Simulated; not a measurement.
ClGeH₃O₂

| atom | x (Å) | y (Å) | z (Å) |
| --- | --- | --- | --- |
| Ge | 0.2213 | -0.1069 | 0.5657 |
| H | 0.0464 | 0.2890 | 2.0289 |
| O | 1.9568 | -0.2475 | 0.2857 |
| H | 2.1731 | -0.6497 | -0.5675 |
| Cl | -0.6667 | 1.3948 | -0.7443 |
| O | -0.5513 | -1.6451 | 0.1394 |
| H | -1.3027 | -1.5295 | -0.4587 |

Theory: RKS B3LYP/def2-SVP.

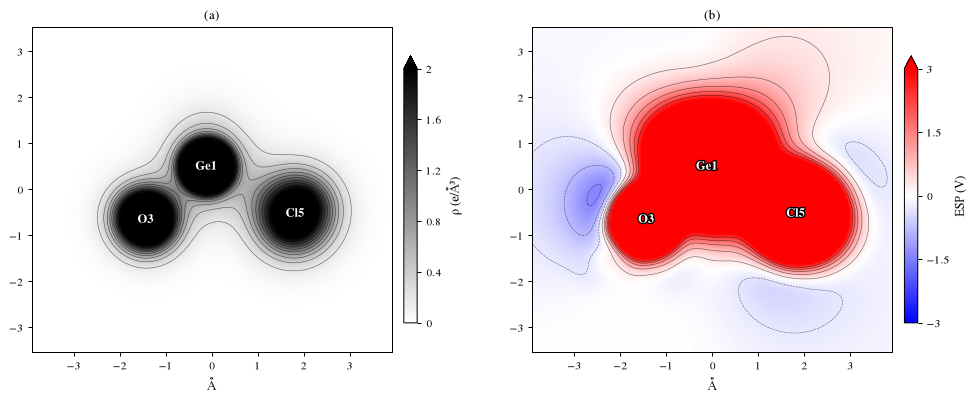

Figure 1. (a) electron density; (b) molecular electrostatic potential on the plane of atoms O3, Ge1 and Cl5.

> Interpret the plot.

- Atoms in the plane: Ge, O and Cl.
- Ge–O (1.76 Å): ρ at the midpoint is about 1 e/Å³.
- Ge–Cl (2.18 Å): ρ is about 0.69 e/Å³ halfway.
- In this plane, outside the dense part of the molecule, the potential is most negative (−1.4 V) near O3.

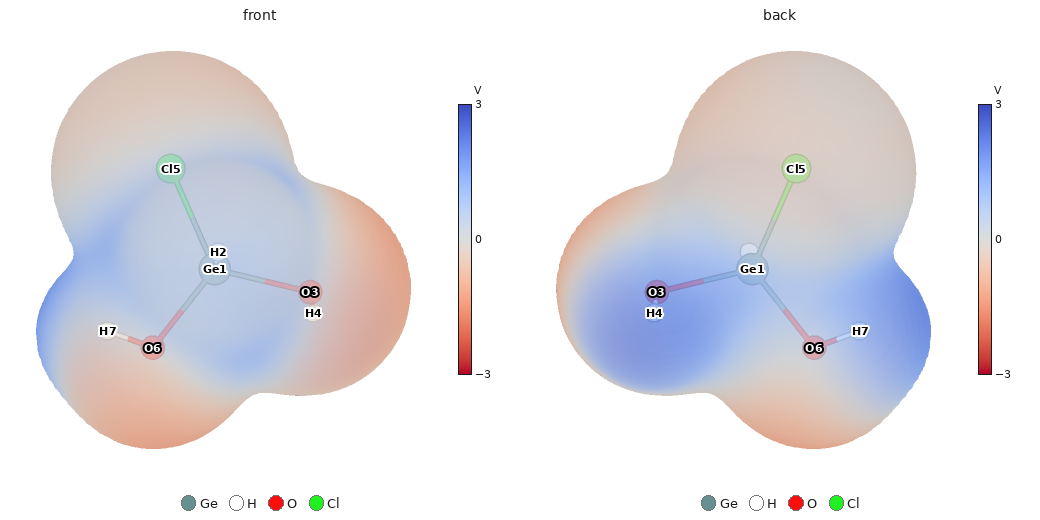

Figure 2. The electrostatic potential painted on the density surface at 0.001 e/bohr³, seen from the front and from behind; red is negative and blue positive.

> Describe the electrostatic potential map.

The most negative region (about −1.2 V) lies over O3 and O6, the most positive (about +2.0 V) over H4 and H7.

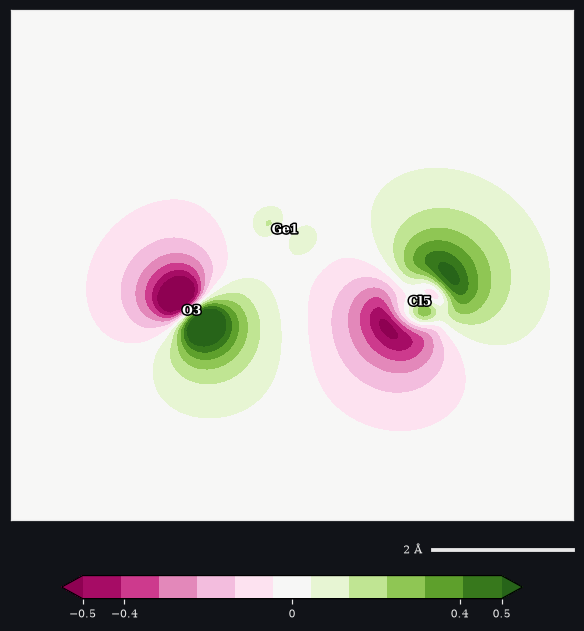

Figure 3. The HOMO on the plane of atoms O3, Ge1 and Cl5 (values in Å⁻³ᐟ²; the overall sign is arbitrary).

> Where does this orbital lie, and at what energy?

By Hirshfeld shares it lies mainly on Cl5 (about 50 %), O3 (about 25 %) and O6 (about 15 %); largely a combination of lone pairs on Cl5, O3 and O6. Its energy is −8.59 eV.

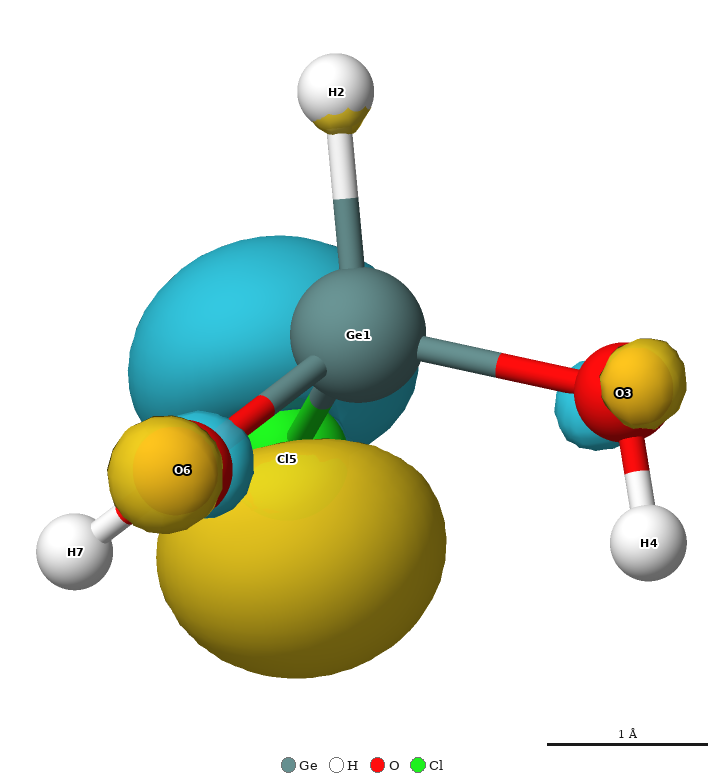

Figure 4. The HOMO−1 at ±0.2 Å⁻³ᐟ² (yellow and cyan are the two phases), seen at an oblique angle.

> Describe this orbital and give its energy.

By Hirshfeld shares it lies mainly on Cl5 (about 80 %); largely a lone pair of Cl5. Its energy is −8.69 eV.

Cost: a run of the B3LYP/def2-SVP relaxation behind this (7 atoms in its input) needed 15 s (wall time) on 2 threads of Arm Neoverse V2, with a peak memory of 0.2 GiB. The command was `dft run input.yaml --threads 2 --pin off --max-ram 3072MiB --backend cpu --events-out ev --progress --plain --runs-dir out`. The host was shared, and the program was a development build.
